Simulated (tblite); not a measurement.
**C2H6BrCuS: geometry relaxation**

C2H6BrCuS (Cu(SMe2)Br), SMILES C[S](C)->[Cu][Br], computed with GFN2-xTB geometry optimisation, gas phase (tblite 0.8.0).

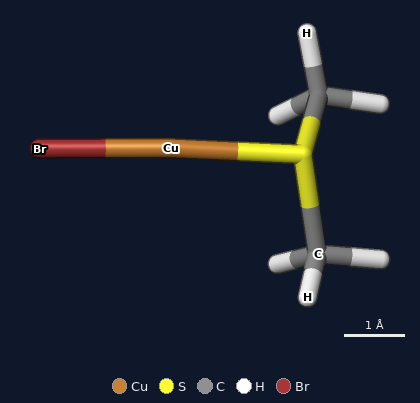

The structure as given in the input (stick view, seen at a tilt). Sticks mark near contacts. Bond lengths as drawn: Br–Cu 2.19 Å, Cu–S 2.21 Å, C–H 1.07 to 1.11 Å and C–S 1.81 to 1.86 Å.

**The input**
```
{"job": {"kind": "relax", "xc": "GFN2-xTB", "basis": "xTB"}, "charge": 0, "multiplicity": 1}
Cu    -0.191900     1.019800    -1.906900
S     -0.200200     0.913600     0.301400
C      1.415800     0.070200     0.667800
C     -1.317800    -0.474700     0.631200
H      1.503600    -0.807600     0.050800
H      1.417500    -0.192600     1.708300
H      2.187500     0.796300     0.432400
H     -1.039300    -1.332500     0.037000
H     -1.240800    -0.752200     1.704800
H     -2.330300    -0.157700     0.421000
Br    -0.193300     0.922800    -4.099700
```

The first line tells a small driver script what to run in tblite; the rest is the geometry in Å.

Hardware: 1 CPU thread, shared host.

Command:
```bash
OMP_NUM_THREADS=1 python <driver script> task.json out
```

**Log**
```
step      E/eV     max force
  0    -506.31995    0.972
  1    -506.34527    0.350
  2    -506.34891    0.115
  3    -506.35008    0.083
  4    -506.35099    0.078
  5    -506.35137    0.052
  6    -506.35153    0.030
  7    -506.35159    0.020
  8    -506.35163    0.021
  9    -506.35166    0.019
 10    -506.35171    0.020
 11    -506.35174    0.015
 12    -506.35175    0.010
```

**Trajectory as extended XYZ (Å, eV, eV/Å), 13 frames, from step=0 to step=12**
```
11
Properties=species:S:1:pos:R:3:forces:R:3 step=0 energy=-506.31995
Cu   -0.1919    1.0198   -1.9069   -0.0140  -0.0010  -0.1240
S    -0.2002    0.9136    0.3014    0.5060  -0.1480   0.2080
C     1.4158    0.0702    0.6678   -0.6210   0.5640  -0.3970
C    -1.3178   -0.4747    0.6312    0.0940  -0.3050   0.9180
H     1.5036   -0.8076    0.0508    0.0740  -0.2010  -0.1950
H     1.4175   -0.1926    1.7083    0.0620  -0.0180   0.3940
H     2.1875    0.7963    0.4324    0.0360  -0.0870   0.0720
H    -1.0393   -1.3325    0.0370   -0.0360  -0.1130  -0.2240
H    -1.2408   -0.7522    1.7048   -0.0430   0.2730  -0.5970
H    -2.3303   -0.1577    0.4210   -0.0640   0.0340  -0.0960
Br   -0.1933    0.9228   -4.0997    0.0060   0.0010   0.0390
11
Properties=species:S:1:pos:R:3:forces:R:3 step=1 energy=-506.34527
Cu   -0.1921    1.0198   -1.9087   -0.0160  -0.0020  -0.0720
S    -0.1929    0.9115    0.3044    0.2150  -0.0860   0.1530
C     1.4070    0.0782    0.6621   -0.3380   0.0780  -0.0480
C    -1.3164   -0.4791    0.6444   -0.0240  -0.1400   0.0600
H     1.5046   -0.8105    0.0480    0.0350   0.0060  -0.0680
H     1.4184   -0.1928    1.7139    0.0430   0.0820   0.0130
H     2.1880    0.7950    0.4334    0.0360  -0.0410   0.0440
H    -1.0398   -1.3341    0.0338   -0.0700   0.0160  -0.0690
H    -1.2414   -0.7483    1.6963    0.0000   0.1020  -0.0040
H    -2.3312   -0.1572    0.4196    0.1120  -0.0150  -0.0200
Br   -0.1932    0.9228   -4.0991    0.0060  -0.0010   0.0120
11
Properties=species:S:1:pos:R:3:forces:R:3 step=2 energy=-506.34891
Cu   -0.1924    1.0198   -1.9102   -0.0150   0.0000  -0.0280
S    -0.1884    0.9097    0.3074    0.0250  -0.0350   0.0910
C     1.4001    0.0803    0.6608   -0.0640  -0.0270   0.0020
C    -1.3167   -0.4820    0.6466    0.0160  -0.0380  -0.0680
H     1.5054   -0.8106    0.0465    0.0100   0.0600  -0.0250
H     1.4192   -0.1914    1.7146    0.0260   0.0830  -0.0430
H     2.1887    0.7942    0.4343   -0.0370  -0.0770   0.0480
H    -1.0411   -1.3340    0.0323   -0.0580  -0.0060  -0.0560
H    -1.2415   -0.7461    1.6955    0.0050   0.0470   0.1050
H    -2.3293   -0.1575    0.4191    0.0870  -0.0050  -0.0160
Br   -0.1931    0.9228   -4.0988    0.0060  -0.0020  -0.0090
11
Properties=species:S:1:pos:R:3:forces:R:3 step=3 energy=-506.35008
Cu   -0.1928    1.0198   -1.9111   -0.0150   0.0010  -0.0010
S    -0.1868    0.9087    0.3098   -0.0490  -0.0020   0.0450
C     1.3972    0.0806    0.6603    0.0310  -0.0510   0.0190
C    -1.3164   -0.4834    0.6463    0.0410  -0.0100  -0.0260
H     1.5057   -0.8097    0.0456    0.0000   0.0500  -0.0210
H     1.4199   -0.1896    1.7143    0.0170   0.0630  -0.0320
H     2.1881    0.7925    0.4354   -0.0390  -0.0620   0.0380
H    -1.0425   -1.3341    0.0308   -0.0440  -0.0250  -0.0530
H    -1.2414   -0.7446    1.6969    0.0020   0.0320   0.0720
H    -2.3274   -0.1576    0.4187    0.0520   0.0060  -0.0200
Br   -0.1929    0.9228   -4.0989    0.0050  -0.0030  -0.0210
11
Properties=species:S:1:pos:R:3:forces:R:3 step=4 energy=-506.35099
Cu   -0.1934    1.0198   -1.9118   -0.0140   0.0030   0.0210
S    -0.1864    0.9078    0.3126   -0.0750   0.0210   0.0020
C     1.3954    0.0799    0.6602    0.0630  -0.0350   0.0170
C    -1.3152   -0.4849    0.6463    0.0370   0.0000   0.0160
H     1.5060   -0.8080    0.0444   -0.0080   0.0130  -0.0270
H     1.4208   -0.1868    1.7135    0.0090   0.0260   0.0110
H     2.1870    0.7899    0.4371   -0.0140  -0.0230   0.0170
H    -1.0445   -1.3349    0.0284   -0.0270  -0.0290  -0.0320
H    -1.2414   -0.7427    1.6991   -0.0010   0.0150   0.0210
H    -2.3248   -0.1575    0.4178    0.0240   0.0130  -0.0180
Br   -0.1927    0.9227   -4.0995    0.0050  -0.0030  -0.0270
11
Properties=species:S:1:pos:R:3:forces:R:3 step=5 energy=-506.35137
Cu   -0.1939    1.0199   -1.9118   -0.0140   0.0040   0.0210
S    -0.1874    0.9077    0.3141   -0.0470   0.0180  -0.0110
C     1.3953    0.0791    0.6604    0.0360  -0.0100   0.0100
C    -1.3141   -0.4858    0.6465    0.0170  -0.0050   0.0200
H     1.5061   -0.8071    0.0432   -0.0110  -0.0080  -0.0270
H     1.4215   -0.1851    1.7134    0.0060   0.0020   0.0330
H     2.1863    0.7884    0.4382    0.0120   0.0070   0.0030
H    -1.0459   -1.3357    0.0267   -0.0180  -0.0200  -0.0100
H    -1.2413   -0.7414    1.7004    0.0000   0.0030  -0.0040
H    -2.3231   -0.1572    0.4171    0.0140   0.0130  -0.0130
Br   -0.1925    0.9226   -4.1002    0.0050  -0.0030  -0.0230
11
Properties=species:S:1:pos:R:3:forces:R:3 step=6 energy=-506.35153
Cu   -0.1945    1.0200   -1.9114   -0.0140   0.0040   0.0110
S    -0.1885    0.9079    0.3146   -0.0100   0.0060  -0.0080
C     1.3958    0.0786    0.6607    0.0070   0.0060   0.0050
C    -1.3134   -0.4863    0.6468    0.0000  -0.0070   0.0080
H     1.5059   -0.8068    0.0422   -0.0120  -0.0090  -0.0180
H     1.4218   -0.1843    1.7139    0.0040  -0.0070   0.0290
H     2.1862    0.7878    0.4387    0.0210   0.0170  -0.0030
H    -1.0469   -1.3364    0.0258   -0.0120  -0.0110   0.0050
H    -1.2413   -0.7408    1.7011    0.0010  -0.0040  -0.0090
H    -2.3220   -0.1569    0.4166    0.0090   0.0100  -0.0070
Br   -0.1923    0.9225   -4.1009    0.0050  -0.0030  -0.0130
11
Properties=species:S:1:pos:R:3:forces:R:3 step=7 energy=-506.35159
Cu   -0.1949    1.0201   -1.9111   -0.0140   0.0030   0.0000
S    -0.1892    0.9081    0.3147    0.0120  -0.0040  -0.0010
C     1.3961    0.0784    0.6609   -0.0030   0.0100   0.0030
C    -1.3131   -0.4866    0.6470   -0.0050  -0.0050  -0.0020
H     1.5056   -0.8068    0.0415   -0.0120   0.0000  -0.0060
H     1.4221   -0.1841    1.7147    0.0030  -0.0070   0.0130
H     2.1866    0.7879    0.4389    0.0160   0.0120  -0.0020
H    -1.0475   -1.3368    0.0256   -0.0090  -0.0070   0.0090
H    -1.2413   -0.7407    1.7012    0.0010  -0.0070  -0.0060
H    -2.3214   -0.1566    0.4163    0.0050   0.0080  -0.0040
Br   -0.1921    0.9224   -4.1014    0.0050  -0.0030  -0.0050
11
Properties=species:S:1:pos:R:3:forces:R:3 step=8 energy=-506.35163
Cu   -0.1954    1.0202   -1.9109   -0.0130   0.0030  -0.0060
S    -0.1893    0.9081    0.3146    0.0180  -0.0090   0.0040
C     1.3964    0.0785    0.6611   -0.0010   0.0080   0.0030
C    -1.3131   -0.4868    0.6470   -0.0040  -0.0020  -0.0060
H     1.5052   -0.8068    0.0411   -0.0100   0.0090   0.0030
H     1.4222   -0.1842    1.7152    0.0030  -0.0040  -0.0010
H     2.1871    0.7882    0.4389    0.0080   0.0040   0.0000
H    -1.0480   -1.3372    0.0256   -0.0070  -0.0060   0.0090
H    -1.2412   -0.7408    1.7012    0.0010  -0.0080  -0.0030
H    -2.3210   -0.1563    0.4160    0.0010   0.0070  -0.0030
Br   -0.1920    0.9223   -4.1018    0.0050  -0.0020   0.0000
11
Properties=species:S:1:pos:R:3:forces:R:3 step=9 energy=-506.35166
Cu   -0.1962    1.0204   -1.9109   -0.0120   0.0030  -0.0100
S    -0.1891    0.9080    0.3147    0.0160  -0.0090   0.0060
C     1.3966    0.0788    0.6613    0.0030   0.0040   0.0030
C    -1.3131   -0.4870    0.6470   -0.0010   0.0020  -0.0070
H     1.5046   -0.8066    0.0408   -0.0070   0.0150   0.0100
H     1.4224   -0.1843    1.7157    0.0030  -0.0010  -0.0130
H     2.1876    0.7885    0.4389   -0.0010  -0.0040   0.0030
H    -1.0486   -1.3377    0.0259   -0.0040  -0.0060   0.0060
H    -1.2412   -0.7411    1.7010    0.0000  -0.0070   0.0000
H    -2.3206   -0.1558    0.4157   -0.0020   0.0060  -0.0010
Br   -0.1917    0.9222   -4.1021    0.0040  -0.0020   0.0040
11
Properties=species:S:1:pos:R:3:forces:R:3 step=10 energy=-506.35171
Cu   -0.1973    1.0206   -1.9110   -0.0100   0.0020  -0.0110
S    -0.1887    0.9077    0.3149    0.0070  -0.0050   0.0050
C     1.3970    0.0791    0.6617    0.0070   0.0000   0.0020
C    -1.3130   -0.4873    0.6469    0.0020   0.0050  -0.0050
H     1.5037   -0.8061    0.0405   -0.0010   0.0150   0.0130
H     1.4228   -0.1845    1.7161    0.0040   0.0010  -0.0190
H     2.1883    0.7888    0.4391   -0.0070  -0.0100   0.0050
H    -1.0494   -1.3385    0.0262   -0.0010  -0.0050   0.0020
H    -1.2411   -0.7415    1.7009   -0.0030  -0.0060   0.0010
H    -2.3202   -0.1551    0.4153   -0.0040   0.0050   0.0010
Br   -0.1913    0.9220   -4.1025    0.0040  -0.0020   0.0060
11
Properties=species:S:1:pos:R:3:forces:R:3 step=11 energy=-506.35174
Cu   -0.1986    1.0209   -1.9113   -0.0080   0.0020  -0.0070
S    -0.1881    0.9074    0.3151   -0.0020   0.0010   0.0020
C     1.3974    0.0794    0.6620    0.0060  -0.0020   0.0000
C    -1.3130   -0.4874    0.6468    0.0030   0.0040  -0.0020
H     1.5030   -0.8053    0.0405    0.0060   0.0080   0.0100
H     1.4232   -0.1846    1.7162    0.0050   0.0010  -0.0140
H     2.1888    0.7889    0.4393   -0.0060  -0.0090   0.0050
H    -1.0501   -1.3392    0.0266    0.0010  -0.0030  -0.0010
H    -1.2412   -0.7420    1.7007   -0.0050  -0.0030   0.0000
H    -2.3198   -0.1544    0.4149   -0.0030   0.0030   0.0020
Br   -0.1908    0.9217   -4.1027    0.0040  -0.0020   0.0050
11
Properties=species:S:1:pos:R:3:forces:R:3 step=12 energy=-506.35175
Cu   -0.1993    1.0211   -1.9116   -0.0070   0.0010  -0.0020
S    -0.1879    0.9072    0.3153   -0.0060   0.0040  -0.0010
C     1.3977    0.0796    0.6621    0.0010  -0.0010  -0.0020
C    -1.3129   -0.4875    0.6467    0.0020   0.0020   0.0000
H     1.5028   -0.8049    0.0406    0.0090  -0.0010   0.0040
H     1.4234   -0.1847    1.7160    0.0050  -0.0010  -0.0050
H     2.1890    0.7888    0.4395   -0.0020  -0.0040   0.0040
H    -1.0505   -1.3396    0.0267    0.0010   0.0000  -0.0020
H    -1.2412   -0.7422    1.7006   -0.0050  -0.0020  -0.0010
H    -2.3197   -0.1540    0.4148   -0.0010   0.0020   0.0030
Br   -0.1905    0.9216   -4.1027    0.0030  -0.0020   0.0020
```

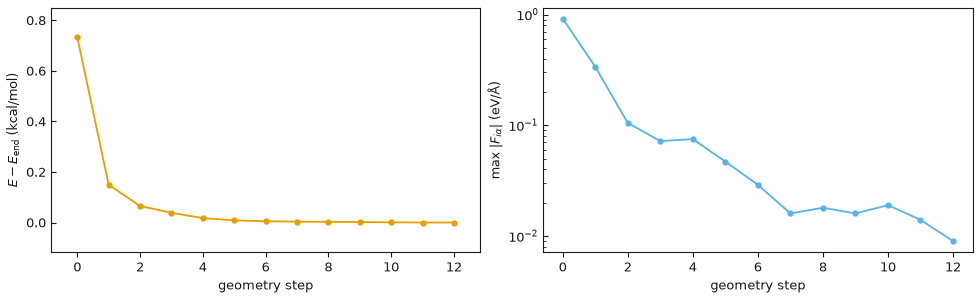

Progress of the relaxation, step by step (steps are counted from 0).

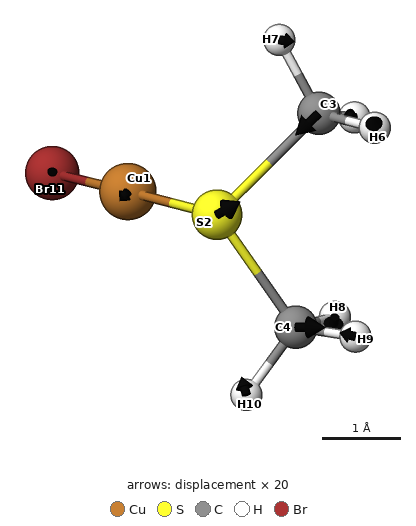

The starting structure with the displacements as black arrows, magnified 20 times (ball-and-stick view, seen at a tilt). The two geometries are laid on each other by the best rigid fit. After 12 geometry steps the energy has fallen by 0.73 kcal/mol. The largest force component goes from 0.92 to 0.009 eV/Å. The largest moves after the best rigid fit, 0.021 Å, are those of C3 and C4. By element the largest moves are C 0.021 Å, S 0.020 Å, H 0.017 Å, Cu 0.009 Å, Br 0.004 Å. Among the contacts that change: S2–C3 1.859 → 1.822 Å, C4–H9 1.112 → 1.087 Å, Cu1–S2 2.211 → 2.230 Å, C3–H6 1.073 → 1.087 Å. Among the angles that change: H8–C4–H9 108.4° → 110.7°. (Atoms are counted from 1 in the order of the input.)

**Results in brief**

```csv
quantity,value
outcome,converged
total energy,−506.3518 eV
peak memory,0.18 GiB
```

The GFN2-xTB geometry optimisation behind this (11 atoms in its input) took 0.06 s (wall time) on one thread of Arm Neoverse V2. The machine was shared with other jobs.
